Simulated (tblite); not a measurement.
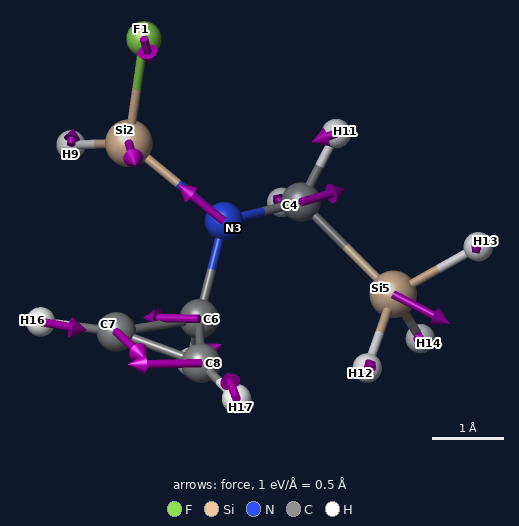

Starting geometry of C$_{4}$H$_{9}$FNSi$_{2}$ (multiplicity 2) with the computed forces as purple arrows. Style: ball-and-stick. Shown at a tilt.

Theory: tblite, GFN2-xTB geometry optimisation, gas phase. 

**What follows when this structure is relaxed?**

It isn't relaxed: the largest force vector, on a C atom, is 2.21 eV/Å. The final displacements have little in common with the starting forces (cosine between the two patterns 0.13). The atom that moves furthest after the best rigid fit is an H atom (2.42 Å). Largest moves by element: H 2.42 Å, F 1.24 Å, Si 0.89 Å, C 0.68 Å, N 0.50 Å. Among the contacts that change: C–Si 2.890 → 3.431 Å, C–C 1.354 → 1.304 Å, C–Si 1.867 → 1.912 Å, C–H 1.103 → 1.062 Å. Among the angles between lasting bonds that change: F–Si–H 116.0° → 102.2°, F–Si–N 117.1° → 103.7°, C–C–H 110.6° → 120.5°. Groups turn about C–Si by about 55°. After 239 geometry steps the energy has fallen by 102.4 kJ/mol. The run took 2.1 s on 1 thread of Arm Neoverse V1 (shared host).
